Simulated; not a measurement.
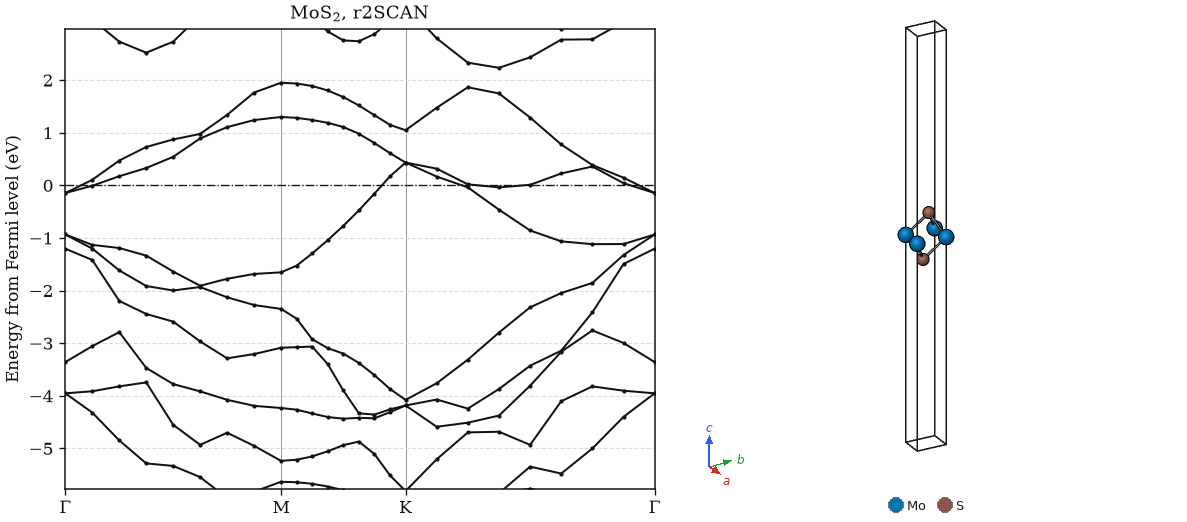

Band structure, beside the structure. Energies are counted from the Fermi level.

Input of the run:

```
crystal:
  lattice:
    - [3.1358729981, 0.0, 0.0]
    - [-1.5679364991, 2.7157456794, 0.0]
    - [0.0, 0.0, 32.0]
  atoms:
    - { symbol: Mo, position: [0.0, 0.0, 0.5] }
    - { symbol: S, position: [0.3333333333, 0.6666666667, 0.5502572027] }
    - { symbol: S, position: [0.6666666667, 0.3333333333, 0.4497427973] }
  periodic: [true, true, false]
basis:
  ecutwfc: 500
kpoints:
  mp_grid: { grid: [18, 18, 1] }
  band_path:
    path:
      - [0, 0, 0]
      - [0.5, 0, 0]
      - [0.3333333333333, 0.3333333333333, 0]
      - [0, 0, 0]
    npoints: 8
hamiltonian:
  xc: r2scan
scf:
  occupations: { method: gaussian, width: 0.1 }
output:
  forces: true
  stress: true
  eigenvalues: true
  populations: true
```

Command:
```bash
dft run input.yaml --threads 2 --pin off --max-ram 5120MiB --backend cpu --events-out ev --progress --plain --runs-dir out
```

Question: Does this material conduct, going by its bands?

Answer: A metal: 3 bands cross the Fermi level along this path.

Question: By band count a gap could open at this filling. What closes it?

Answer: The last band that the electron count would fill rises to 0.43 eV above the Fermi level at K, leaving holes there, and the next band dips to 0.15 eV below it at Γ, holding electrons: an overlap of 0.58 eV.

Question: On which lines of the path do bands cross the Fermi level?

Answer: Bands cross the Fermi level on every line of the path.

Question: Which levels at K lie nearest to the Fermi level?

Answer: At K the nearest levels lie 4.08 eV below and 0.43 eV above the Fermi level.

Timing: the r2SCAN single point behind this (3 atoms in its input) took 25 s on 2 threads of Intel Xeon Platinum 8259CL (Skylake/Cascade Lake), with a peak memory of 1.2 GiB. The host was shared, so the time is rough. The program was a development build.
